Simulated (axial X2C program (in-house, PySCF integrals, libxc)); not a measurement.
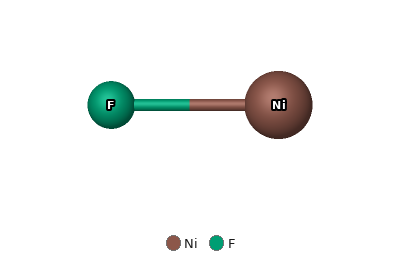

Figure 1. The molecule at the reference distance of 1.760 Å.

## Relativistic diatomic calculation for NiF

NiF, single determinant with M_S = 1/2 and |Λ| = 0. Computed at this level: M06, spin-free X2C-1e, Ni dyall-v3z, F dyall-v3z (cores contracted) (axial X2C program (in-house, PySCF integrals, libxc)).

### Log
```
spin-free X2C-1e  M06
basis functions 143  fitting functions 831  grid points 5075
iter        total energy     max residual
   1      -1620.564180144     1.13e-01
   2      -1620.567423669     1.23e-02
   3      -1620.568389252     1.82e-02
   4      -1620.568509131     2.17e-03
   5      -1620.568515423     5.75e-03
   6      -1620.568549664     6.10e-04
   7      -1620.568550166     7.18e-05
   8      -1620.568550271     1.02e-04
   9      -1620.568550289     9.61e-06
  10      -1620.568550291     1.52e-06
converged
one-electron -2404.97592052  Coulomb 783.11091534  exact exchange -19.58156379  xc functional -54.89053652  nuclear repulsion 75.76855520
```

### The points of the curve

```tsv
R (Å)	E (hartree)	dipole (D; origin at the first atom, positive when the second is positive)	highest filled (eV)	lowest empty (eV)
1.531	−1620.541164	−3.60	−6.40	−3.09
1.602	−1620.557963	−4.03	−6.47	−3.12
1.654	−1620.564799	−4.33	−6.54	−3.15
1.707	−1620.568022	−4.62	−6.60	−3.20
1.760	−1620.568550	−4.90	−6.68	−3.25
1.822	−1620.566671	−5.21	−6.78	−3.31
1.883	−1620.562882	−5.51	−6.88	−3.39
1.962	−1620.556163	−5.88	−7.02	−3.48
2.059	−1620.546295	−6.31	−7.18	−3.61
2.200	−1620.530595	−6.89	−7.41	−3.79
```

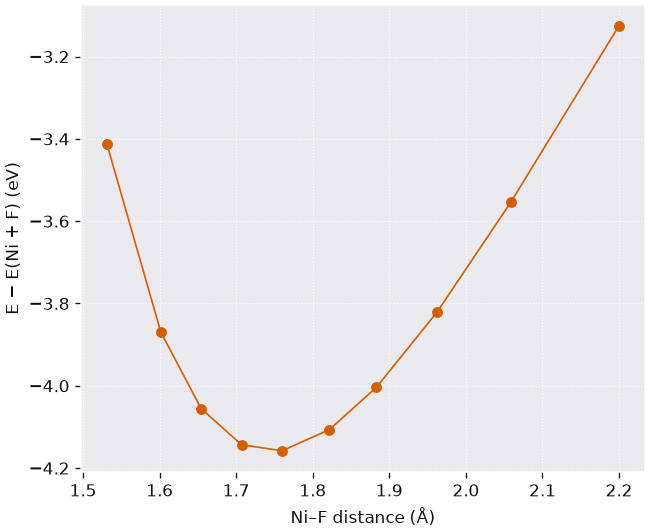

Figure 2. Energy at 10 bond lengths, for one set of occupations held fixed; the line joins the points. A polynomial of degree 6 through 9 points gives rₑ = 1.745 Å, ωₑ = 633.7 cm⁻¹, ωₑxₑ = 3.6 cm⁻¹ and Bₑ = 0.3868 cm⁻¹. The minimum lies 4.16 eV below Ni + F, each computed as one determinant at the same level.

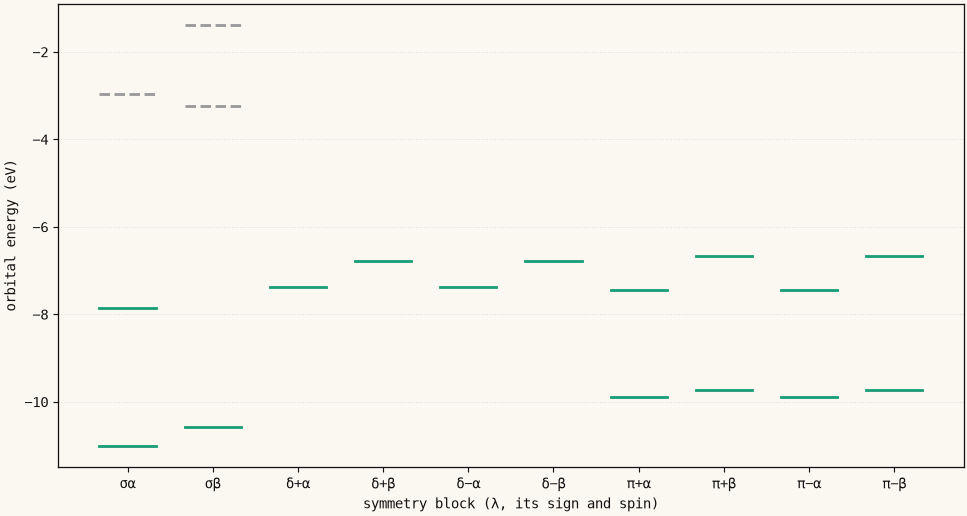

Figure 3. Orbital energies near the frontier at 1.76 Å, filled (solid) and empty (dashed); a label such as π−α means λ = −1 and α spin. The highest filled orbital (π+β; 83 % Ni d, 14 % F p) lies at −6.68 eV, the lowest empty one (σβ; 78 % Ni s, 14 % Ni p) at −3.25 eV.

### Input file
```
{"zs": [28, 9], "q": 0, "bas": ["dyall-v3z", "dyall-v3z"], "levels": ["PBE0", "HF", "TPSSh", "M06"], "cc": false, "r0": 1.74, "npts": 10, "nst": 2, "ntry": 6}
```

The line is the task of a batch: nuclear charges, charge, bases, the levels to run, a first guess of the distance and further settings. This report covers M06 without spin-orbit coupling. The log is that of the reference distance 1.76 Å.

The run was one of a batch that the task file lists, launched with:
```bash
python <driver script> task.json out
```

### Results in brief

- outcome: converged
- bond length rₑ: 1.745 Å
- ωₑ: 633.7 cm⁻¹
- energy at the minimum: −1620.56863 hartree
- depth below the fragments: 4.16 eV
- largest ⟨S²⟩ along the curve: 0.76
- hardware: 1 thread of Arm Neoverse N1, 98 GiB of memory available, shared host
- wall time: 13 s
- peak memory: 0.28 GiB
